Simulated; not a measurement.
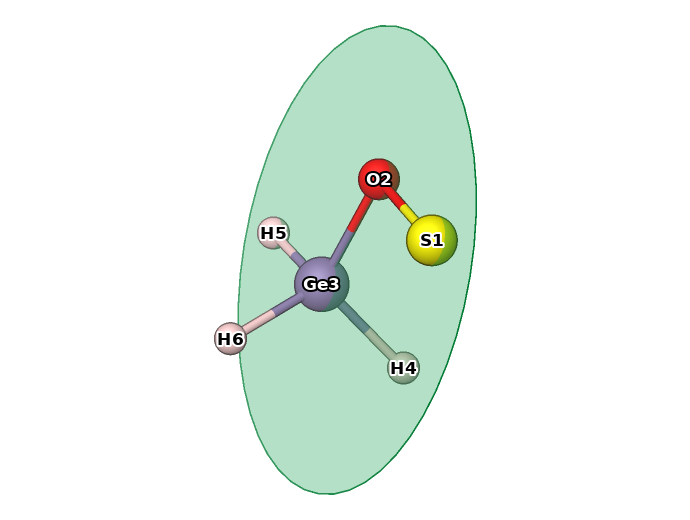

A disc through the centre of mass is drawn in. Atoms fade into the background with distance from the viewer. Charge −1, singlet. The geometry was computed by an optimisation with PBE0-D4/def2-TZVPD. No frequency run is at hand to confirm it as a minimum.

Is the plane of the disc a mirror plane of the structure?

Answer. Yes. The reflection leaves S1, O2, Ge3, H5 in place and moves H4 ↔ H6. The point group is Cs.

Run time: the PBE0-D4/def2-TZVPD relaxation behind this (6 atoms in its input) took 33 s on 2 threads of Arm Neoverse V1. The host was shared, so the time is rough. The program was a development build.
